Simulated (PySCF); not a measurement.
```xyz
6
charge 0, multiplicity 1
Nb    0.0353    0.1937    0.0429
N    -0.0762   -0.4178    1.5792
O     1.5648   -0.6197   -0.7916
O    -1.6828   -0.0277   -0.7916
H     2.1103   -1.3006   -0.3845
H    -2.4335   -0.4722   -0.3845
```

Computed geometry: PBE0/def2-SVP with core potentials optimisation.

Describe the molecule in this file.

The molecule is H2NNbO2. This geometry has Cs symmetry. Coordination: 1 Nb trigonal pyramidal; 2 O bent.

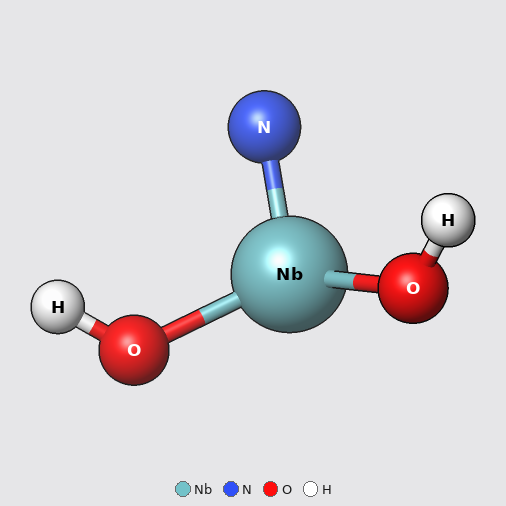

The search tried a few shapes and spins; others may lie lower.

Timing: the run behind this (6 atoms in its input) took 98 s (wall time) on 2 threads of Arm Neoverse N1. The host was shared, so the time is rough.
